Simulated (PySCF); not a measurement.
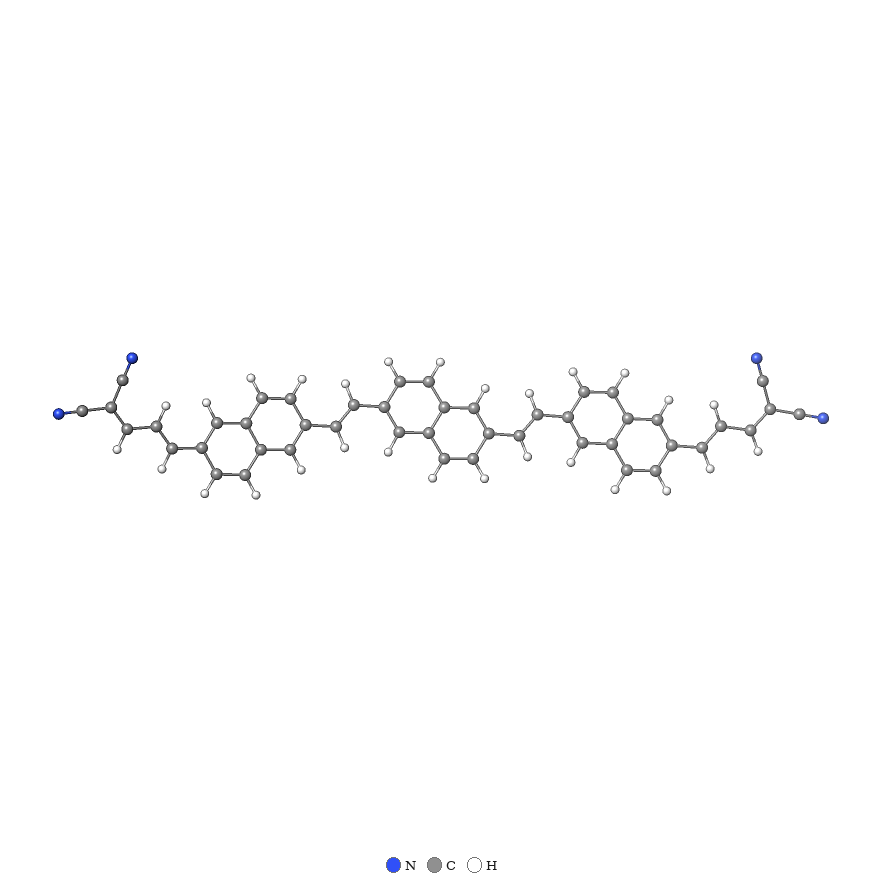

Computed geometry: GFN2-xTB optimisation. No frequency run is at hand to confirm it as a minimum. Method: PBE/6-31G*, gas phase (PySCF 2.14.0). Excitations: vertical, linear response.

Give the lowest vertical singlet excitation at this level.

1.57 eV.

Estimate the mean static polarisability.

1208.2 bohr³.

Give the brightest of the 5 lowest singlets at this level.

2.30 eV.

What is the HOMO–LUMO gap?

1.40 eV.

Timing: the TDDFT PBE/6-31G* run behind this (78 atoms in its input) needed 96 s of wall time on 8 threads of Intel Xeon at 2.5 GHz, with a peak memory of 3 GiB. The host was shared with other jobs, which can slow a run.
